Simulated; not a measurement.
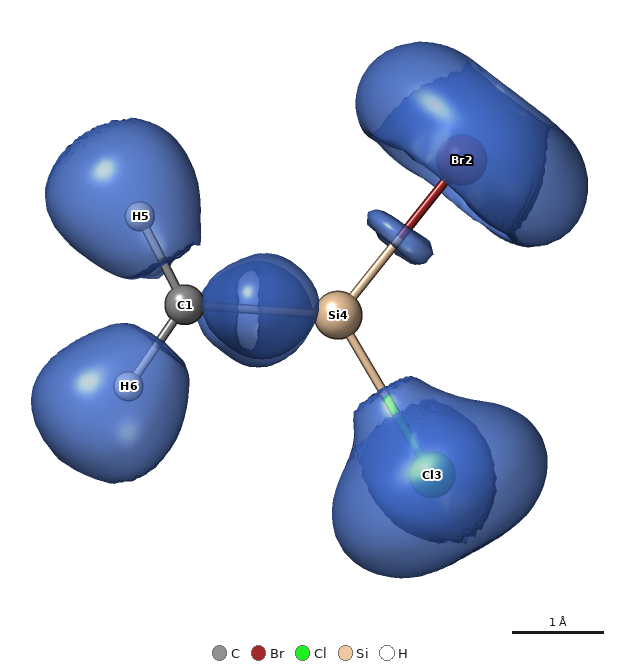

CH₂BrClSi. Isosurface of the ELF at 0.8 (blue), seen across its widest extent. Core shells and regions of very low density are left out.

Geometry: PBE0-D3(BJ)/def2-SVP.

Theory: isolated molecule in a Gaussian basis; Kohn-Sham density functional theory, functional PBE0.

```xyz
6

C    -0.6649   -0.1903   -0.6047
Br    2.0233   -1.0179   -2.5947
Cl   -1.2323   -2.0532   -3.2733
Si   -0.0752   -0.9880   -1.9752
H     0.0087    0.3645    0.0516
H    -1.7279   -0.2178   -0.3555
```

### What do the ELF domains correspond to?

At this value the surface marks out one region between bonded Br–Si atoms (shared pairs), one region between bonded C–Si atoms (shared pairs), two regions around hydrogen nuclei, one region on Cl in which the atom's valence shell and bonds are merged and one ring or bowl of non-bonding electrons around Br.

Values along some short contacts:
C–Si (1.69 Å): the ELF peaks at about 0.90 between the atoms (localised, covalent bonding). Si–Cl (2.04 Å): the ELF peaks at about 0.85 between the atoms, as expected for a shared but strongly polarised pair.

The run behind this (6 atoms in its input) took 4.5 s (wall time) on 2 threads of Intel Xeon 6975P-C (Granite Rapids). Command: `dft run input.yaml --threads 2 --pin off --max-ram 4350MiB --events-out events.jsonl --progress --plain --runs-dir runs`. The host was shared, so the time is rough. The program was a development build.
